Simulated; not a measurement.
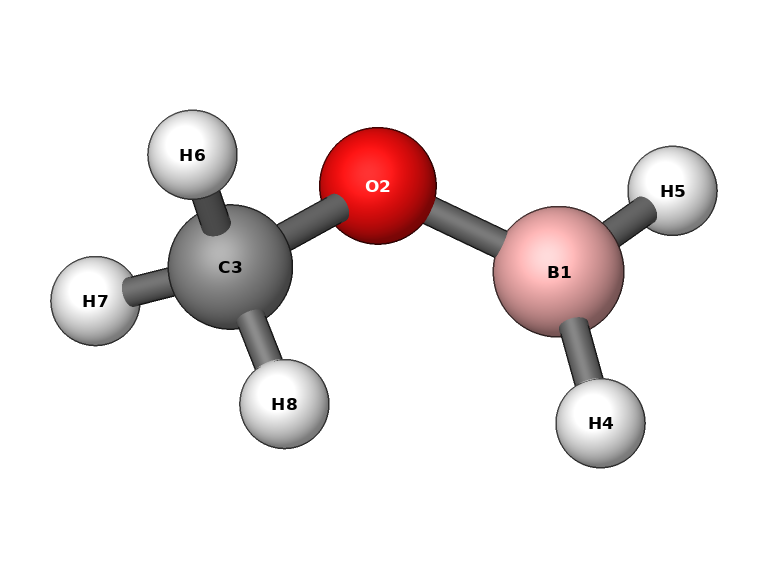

The questions are on Mulliken charges. The computed structure is the end point of a PBE0-D4/def2-TZVP optimisation. Properties computed with RKS PBE0-D4/def2-TZVP.

Question: Which atom carries the highest charge (most positive or least negative)?

Answer: H6, H7 (0.13 e).

Question: And the lowest?

Answer: O2 (−0.21 e).

Give the Mulliken charges atom by atom.

```tsv
atom	value (e)
B1	0.04
O2	−0.21
C3	−0.19
H4	−0.02
H5	0.00
H6	0.13
H7	0.13
H8	0.11
```

Mulliken values depend strongly on the basis set and can even reverse the polarity of a bond.

Timing: the PBE0-D4/def2-TZVP vibrational analysis behind this (8 atoms in its input) needed 72 s on 4 threads of Intel Xeon at 2.5 GHz. The host was shared, and the program was a development build.
